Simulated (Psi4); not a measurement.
**HSE06/cc-pVDZ run of C3H8S (2-propanethiol)**

What is the vertical ionisation energy of C3H8S (2-propanethiol) at HSE06/cc-pVDZ? 

The calculation is run with Psi4 1.11.

1 further run of the same task is left out (set aside as unsound or not needed).

## 1. The structure to begin with

C3H8S has 12 atoms, charge 0, and is taken as a singlet. As SMILES, `CC(C)S`. The coordinates come from a PBE0-D4/def2-TZVP relaxation. This is one conformer, not always the lowest.

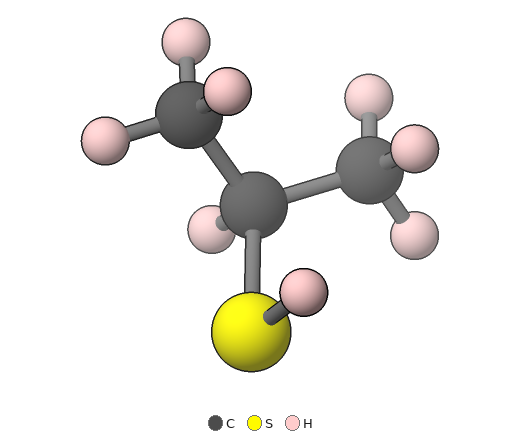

The structure, seen from a chosen angle (carbon dark grey, sulfur yellow, hydrogen pink).

## 2. Energy and forces at HSE06/cc-pVDZ

c3h8s.py reads:

```python
import psi4

psi4.set_memory('1600 MB')
psi4.set_num_threads(1)
psi4.core.set_output_file('psi4.out', False)

mol = psi4.geometry("""
0 1
C     -0.718200     0.903300    -0.645500
C      0.229200    -0.261600    -0.424100
C      0.999400    -0.139100     0.877800
S     -0.623700    -1.866000    -0.560300
H     -1.246200     0.810700    -1.595000
H     -1.464100     0.948900     0.153100
H     -0.167900     1.849300    -0.642300
H      0.939900    -0.306500    -1.256300
H      1.569200     0.795200     0.898300
H      0.314200    -0.130300     1.730200
H      1.691000    -0.971700     1.009800
H     -1.445700    -1.687500     0.488200
units angstrom
symmetry c1
no_reorient
no_com
""")

psi4.set_options({
    'puream': True,
    'e_convergence': 1e-09,
    'd_convergence': 1e-08,
    'scf_type': 'pk',
    'dft_radial_points': 99,
    'dft_spherical_points': 590,
})

e_tot = psi4.gradient("hse06/cc-pVDZ")
print('gradient / Eh bohr^-1')
print(e_tot.np.round(6))
```

Run with:

```
$ python c3h8s.py
```

psi4.out:

```text
[...]
  Running in c1 symmetry.
[...]
  Nuclear repulsion =  170.634559775542044
[...]
  Multiplicity = 1
[...]
  Nalpha       = 21
  Nbeta        = 21
[...]
    Number of basis functions: 100
[...]
   @RKS iter   1:  -516.71492313995896   -5.71980e-02   8.00860e-03 DIIS/ADIIS
[...]
   @RKS iter  11:  -517.07225291293116   -8.75389e-12   3.81475e-09 DIIS
[...]
  @RKS Final Energy:  -517.07225291293116
   => Energetics <=
    Nuclear Repulsion Energy =            170.6345597755420442
    One-Electron Energy =               -1047.6231399499124564
    Two-Electron Energy =                 394.4229908997404550
    DFT Exchange-Correlation Energy =     -34.5066636383011627
    Empirical Dispersion Energy =           0.0000000000000000
    VV10 Nonlocal Energy =                  0.0000000000000000
    Total Energy =                       -517.0722529129311624
[...]
 Multipole Moments:
 ------------------------------------------------------------------------------------
     Multipole            Electronic (a.u.)      Nuclear  (a.u.)        Total (a.u.)
 ------------------------------------------------------------------------------------
 L = 1.  Multiply by 2.5417464519 to convert [e a0] to [Debye]
 Dipole X            :         12.8157022          -12.7110538            0.1046484
 Dipole Y            :         48.8308172          -48.2490544            0.5817629
 Dipole Z            :         17.9103645          -17.6303889            0.2799756
 Magnitude           :                                                    0.6540533
[...]
  -Total Gradient:
     Atom            X                  Y                   Z
    ------   -----------------  -----------------  -----------------
       1       -0.002563237536     0.002709908315    -0.000168652157
       2        0.000820353712    -0.003566794514    -0.003259806055
       3        0.001376558862     0.000195395228     0.003374051263
       4       -0.001241827033     0.006965566503     0.006165886574
       5        0.002866708793     0.000364830820     0.005063764592
       6        0.004053439359    -0.000506627217    -0.004251105506
       7       -0.002660582959    -0.004980087423    -0.000019261217
       8       -0.003632960862     0.000295880685     0.004288478289
       9       -0.002939770847    -0.004724676884    -0.000298721228
      10        0.003516289579    -0.000169373264    -0.004744969051
      11       -0.003745421706     0.004375647984    -0.000814123820
      12        0.004148305733    -0.000948347062    -0.005325376822
[...]
```

The script printed:

```text
gradient / Eh bohr^-1
[[-2.563e-03  2.710e-03 -1.690e-04]
 [ 8.200e-04 -3.567e-03 -3.260e-03]
 [ 1.377e-03  1.950e-04  3.374e-03]
 [-1.242e-03  6.966e-03  6.166e-03]
 [ 2.867e-03  3.650e-04  5.064e-03]
 [ 4.053e-03 -5.070e-04 -4.251e-03]
 [-2.661e-03 -4.980e-03 -1.900e-05]
 [-3.633e-03  2.960e-04  4.288e-03]
 [-2.940e-03 -4.725e-03 -2.990e-04]
 [ 3.516e-03 -1.690e-04 -4.745e-03]
 [-3.745e-03  4.376e-03 -8.140e-04]
 [ 4.148e-03 -9.480e-04 -5.325e-03]]
```

Wall time 83 s (1 thread of AMD EPYC 9R14 (Zen 4), shared host); peak memory 0.99 GiB.

## 3. The doublet cation: the energy at UHSE06/cc-pVDZ

c3h8s.xyz reads:

```xyz
12
C3H8S
C     -0.718200     0.903300    -0.645500
C      0.229200    -0.261600    -0.424100
C      0.999400    -0.139100     0.877800
S     -0.623700    -1.866000    -0.560300
H     -1.246200     0.810700    -1.595000
H     -1.464100     0.948900     0.153100
H     -0.167900     1.849300    -0.642300
H      0.939900    -0.306500    -1.256300
H      1.569200     0.795200     0.898300
H      0.314200    -0.130300     1.730200
H      1.691000    -0.971700     1.009800
H     -1.445700    -1.687500     0.488200
```

calc.py reads:

```python
import psi4

psi4.set_memory('1600 MB')
psi4.set_num_threads(1)
psi4.set_output_file('psi4.out', False)

with open('c3h8s.xyz') as f:
    atoms = ''.join(f.readlines()[2:])
geom = psi4.geometry('1 2\n' + atoms + 'symmetry c1\nno_reorient\nno_com')

psi4.set_options({
    'basis': 'cc-pVDZ',
    'reference': 'uks',
    'puream': True,
    'e_convergence': 1e-09,
    'd_convergence': 1e-08,
    'scf_type': 'pk',
    'dft_radial_points': 99,
    'dft_spherical_points': 590,
    'maxiter': 200,
})

e_tot, wfn = psi4.energy("hse06", molecule=geom, return_wfn=True)
print('E =', round(e_tot, 9))
```

Run with:

```
$ python calc.py
```

psi4.out:

```text
[...]
  Running in c1 symmetry.
[...]
  Nuclear repulsion =  170.634559775542044
[...]
  Multiplicity = 2
[...]
  Nalpha       = 21
  Nbeta        = 20
[...]
    Number of basis functions: 100
[...]
   @UKS iter   1:  -516.40126146767761    2.56464e-01   7.81109e-03 DIIS/ADIIS
[...]
   @UKS iter  14:  -516.74155832125143   -1.06866e-11   6.04850e-09 DIIS
[...]
   @S^2 Observed:                7.543146451E-01
[...]
    Orbital Energies [Eh]
    ---------------------
    Alpha Occupied:
       1A    -89.357137     2A    -10.484986     3A    -10.410803
       4A    -10.410783     5A     -8.316920     6A     -6.257390
       7A     -6.247931     8A     -6.243911     9A     -1.090100
      10A     -0.973808    11A     -0.896176    12A     -0.802056
      13A     -0.686066    14A     -0.672091    15A     -0.639019
      16A     -0.626426    17A     -0.579081    18A     -0.556380
      19A     -0.554169    20A     -0.540760    21A     -0.538748
    Alpha Virtual:
      22A     -0.224616    23A     -0.183076    24A     -0.111190
      25A     -0.077390    26A     -0.060993    27A     -0.047963
[...]
  @UKS Final Energy:  -516.74155832125143
   => Energetics <=
    Nuclear Repulsion Energy =            170.6345597755420442
    One-Electron Energy =               -1037.1336244777364755
    Two-Electron Energy =                 384.0092019179072622
    DFT Exchange-Correlation Energy =     -34.2516955369641920
    Empirical Dispersion Energy =           0.0000000000000000
    VV10 Nonlocal Energy =                  0.0000000000000000
    Total Energy =                       -516.7415583212514321
[...]
 Multipole Moments:
 ------------------------------------------------------------------------------------
     Multipole            Electronic (a.u.)      Nuclear  (a.u.)        Total (a.u.)
 ------------------------------------------------------------------------------------
 L = 1.  Multiply by 2.5417464519 to convert [e a0] to [Debye]
 Dipole X            :         12.0792923          -12.7110538           -0.6317615
 Dipole Y            :         46.7032646          -48.2490544           -1.5457897
 Dipole Z            :         17.3099495          -17.6303889           -0.3204393
 Magnitude           :                                                    1.7003734
[...]
```

Standard output:

```text
E = -516.741558321
```

It took 89 s on 1 thread of AMD EPYC 9R14 (Zen 4), shared host; peak memory 1 GiB.

## 4. What came out

At HSE06/cc-pVDZ:

| quantity | value |
| --- | --- |
| singlet C3H8S: total energy | -517.07225 Eh |
| singlet C3H8S: dipole moment | 1.66 D |
| singlet C3H8S: HOMO energy | -6.19 eV |
| singlet C3H8S: LUMO energy | 0.60 eV |
| singlet C3H8S: HOMO–LUMO gap | 6.79 eV |
| singlet C3H8S: largest force on an atom | 0.483 eV/Å |
| doublet cation: total energy | -516.74156 Eh |
| doublet cation: HOMO energy (highest over α and β) | -14.66 eV |
| doublet cation: LUMO energy (lowest over α and β) | -11.70 eV |
| doublet cation: ⟨S²⟩ | 0.754 |
| vertical ionisation energy (to the doublet cation) | 8.999 eV |

Removing an electron at fixed nuclei costs 9.00 eV (868 kJ/mol). The largest force (singlet C3H8S) is 0.48 eV/Å: the shape isn't a stationary point for this species at this level. The negative HOMO energy of the first species, 6.19 eV, lies 2.81 eV below that difference.
